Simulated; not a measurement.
# S on the Ir(111) surface

S atoms on one face of an Ir(111) slab of four planes, one for every nine atoms of the outermost plane. The atoms were relaxed with PBE. Deeper planes are drawn paler.

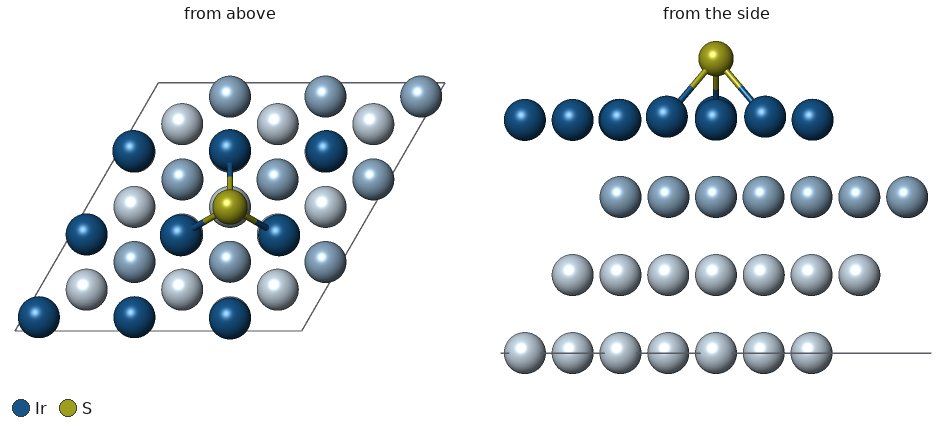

Each S sits in a hollow between three atoms, 1.71 Å above the outermost plane of Ir, with S–Ir distances of 2.31 Å. No atom of the second plane lies below it, which makes it the fcc hollow. Whether another site would be lower in energy isn't told by this run.

Measured cost: 10 min on 4 threads of Arm Neoverse V1, shared host (relaxation of atoms, PBE, Ir36S, 37 atoms, k-mesh 4×4×1, cutoff 420 eV).
